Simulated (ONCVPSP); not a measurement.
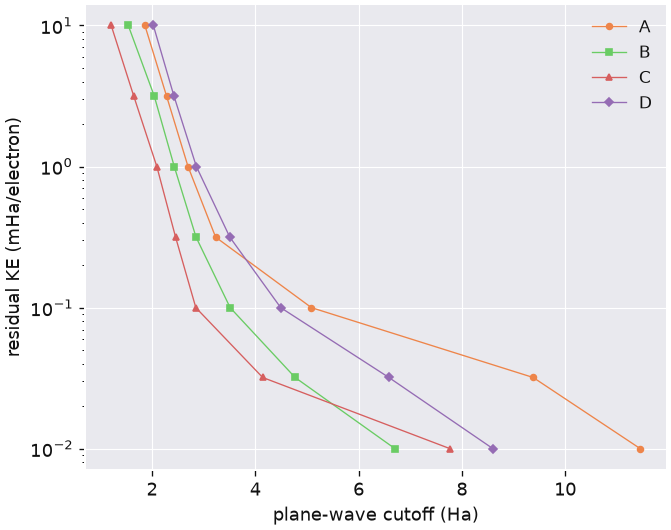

The residual kinetic energy of the d (empty) wave for 4 variants of one potential.

Base settings:

Fr, optimised norm-conserving Vanderbilt (ONCV), made with ONCVPSP 4.0.1 (PBEsol, scalar-relativistic). Core [Xe] 4f14 5d10, reference 6s2 6p6 7s1. Waves: 6s+7s: rc 3.15 bohr, ncon 4, nbas 8, qcut 4.8 1/bohr, 3 projectors, debl 2.9 Ha; 6p: rc 2.75 bohr, ncon 5, nbas 10, qcut 5.1 1/bohr, 2 projectors, debl 3.5 Ha; d scattering state at 0.11 Ha: rc 3.45 bohr, ncon 4, nbas 7, qcut 2.4 1/bohr, 2 projectors, debl 0.3 Ha. Local part: polynomial inside 2.15 bohr (lpopt 3, dvloc0 3 Ha). Core correction: polynomial model core, fcfact 0.25.

In the d channel the program set the typed energies aside and used 0.050, 0.350 Ha.

> The variants differ in the scale factor on all radii: 0.78, 0.90, 1.03, 1.19. Which curve belongs to which value?

A: 1.03; B: 0.90; C: 1.19; D: 0.78.

Run times: 5 timed runs behind this needed 5.1 to 6.5 s of wall time each (median 5.5 s), on one thread (processor not recorded).
